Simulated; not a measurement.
System: Ce, space group Im-3m (No. 229), 1 atom in the cell, bcc type.

Space group Im-3m (No. 229). a = 3.797 Å, b = 3.797 Å, c = 3.797 Å, α = 90.00°, β = 90.00°, γ = 90.00°
```
atom  site  symmetry       x       y       z
  Ce    2a      m-3m  0.0000  0.0000  0.0000
```

Level of theory: DFT PBE, spin-orbit coupling, plane waves, PAW, 16×16×16 k mesh, 600 eV cutoff, Gaussian smearing of 0.05 eV.

What will the density of states look like?

It is a metal. The density of states at the Fermi level isn't well fixed here: it changes fast, and within 0.3 eV it runs from 3.2 to 10 per eV and cell. Over the range shown, the centre of the Ce 4f weight lies 0.7 eV above the Fermi level, and about 10 % of the shell is filled. The tallest peak in the window is at 1.0 eV; by projected weight it is Ce 4f almost alone.

The run may have settled in a state above the lowest, so this need not be the ground state. Some starting moments didn't survive the run.

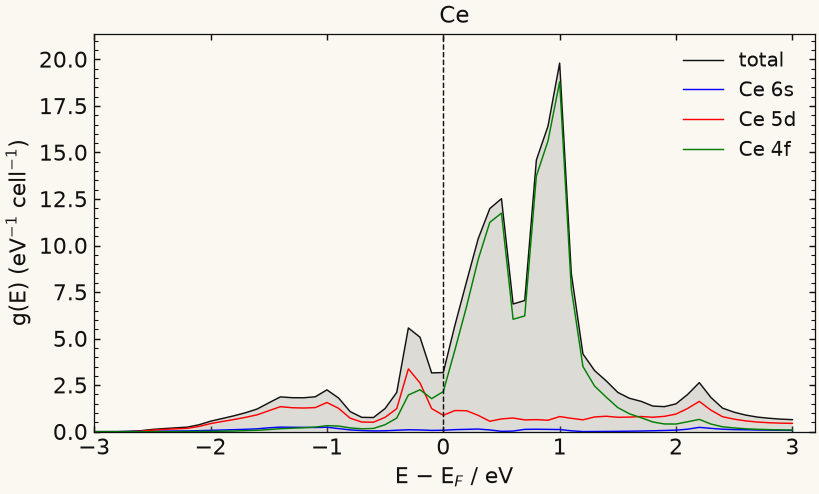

Density of states. Energies are counted from the Fermi level. The partial curves are projected on Löwdin-orthogonalised atomic shells.

Timing: the PBE single point with spin-orbit coupling behind this took 37 s of wall time on 4 threads (processor not recorded). The program was a development build.
